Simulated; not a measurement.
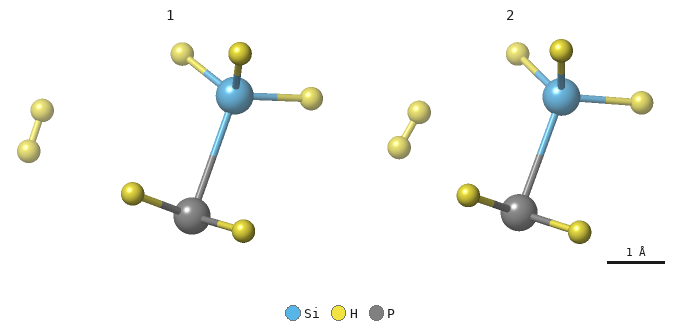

Two geometries of SiPH7, drawn at one scale. One is the start of a relaxation, the other its converged end. The picture is a ball-and-stick view, seen at a tilt.

Computed with RKS PBE-D4/cc-pVDZ. Set-up: no spin polarisation; force threshold 0.03 eV/Å; at most 50 steps.

Which one is relaxed?

Structure 1 is the relaxed one. The run prepares an end point of a later path (reaction) calculation, from a guessed geometry. The energy falls by 0.226 eV in 5 geometry steps. Largest force component: 1.5 eV/Å at the start, 0.022 eV/Å at the end. The atom that moves furthest after the best rigid fit is an H atom (0.72 Å). Largest moves by element: H 0.72 Å, Si 0.25 Å, P 0.25 Å. Among the contacts that change: P–Si 2.212 → 2.289 Å, H–H 0.723 → 0.769 Å, H–Si 1.517 → 1.509 Å. Among the angles between lasting bonds that change: H–Si–P 111.6° → 108.4°, Si–P–H 95.2° → 92.8°. Cost: 12 s on 1 thread of Arm Neoverse V1, with other jobs on the host, peak memory 0.11 GiB.
